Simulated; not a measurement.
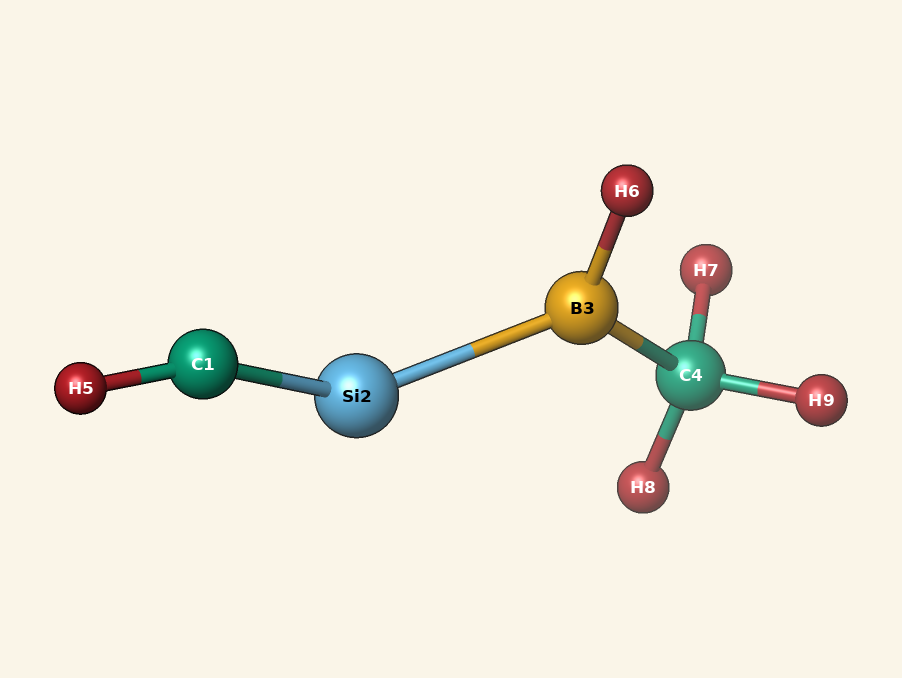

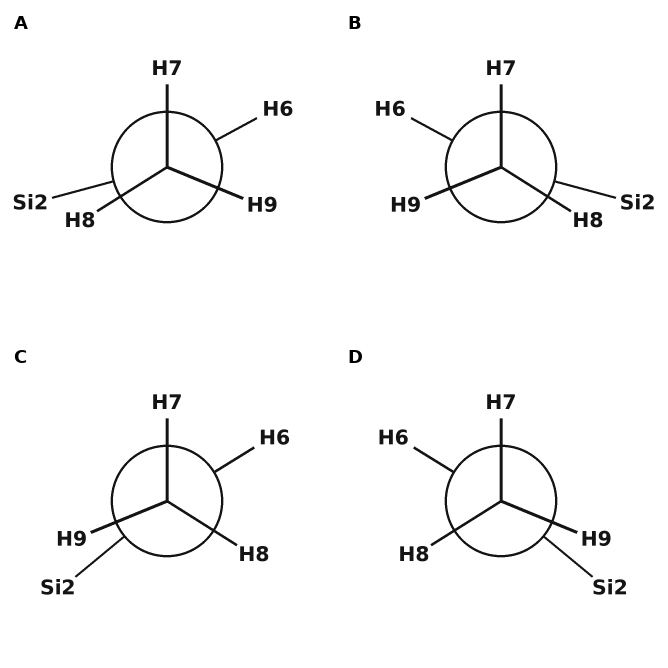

Depth is shown by fading: the farther an atom, the more it takes the colour of the background. Bonds that would overlap in a projection are set slightly apart. The computed structure is the end point of a PBE-D4/def2-SVP optimisation. No frequency run is at hand to confirm it as a minimum.

Q: Which Newman projection shows the view along C4–B3, with C4 in front?

A: B. The torsion angle H7–C4–B3–Si2 is 118°, anticlinal.

The run behind this (9 atoms in its input) took 43 s of wall time on 2 threads of Arm Neoverse N1. The host was shared with other jobs. The program was a development build.
